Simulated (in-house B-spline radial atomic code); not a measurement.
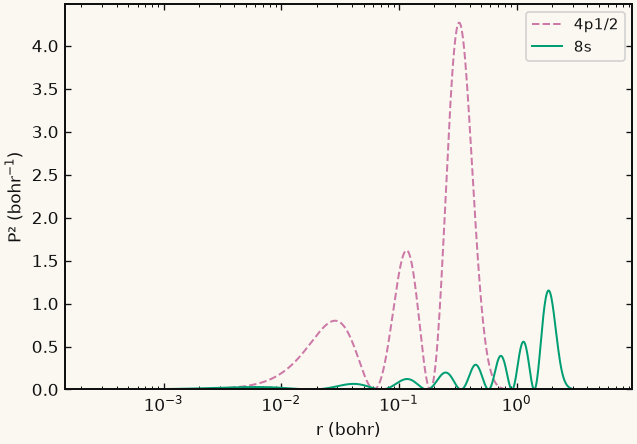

Po⁴⁷⁺ (Z = 84, 37 electrons) in the configuration [Kr] 8s1. The calculation used an in-house B-spline radial code at this level: Dirac-Hartree-Fock, average of configuration, Fermi nucleus, basis-set limit.

```
Z = 84
electrons = 37.0
configuration = [Kr] 8s1
hamiltonian = dirac
method = hf
spin_polarised = False
nucleus = fermi
rms_radius = 5.5628
mass_number = 209
atomic_mass = 208.982430361
speed_of_light = 137.035999084
```

The plot shows the radial probability densities P² (large components) of 4p1/2 and 8s.

Read the plot.

Answer. 4p1/2: outer maximum at 0.325 bohr, ⟨r⟩ = 0.330 bohr, 2 nodes, eigenvalue −2910 eV; 8s: outer maximum at 1.86 bohr, ⟨r⟩ = 1.66 bohr, 7 nodes, eigenvalue −591.4 eV.

Time and hardware: the calculation behind this took 0.94 s of wall time on one thread (processor not recorded).
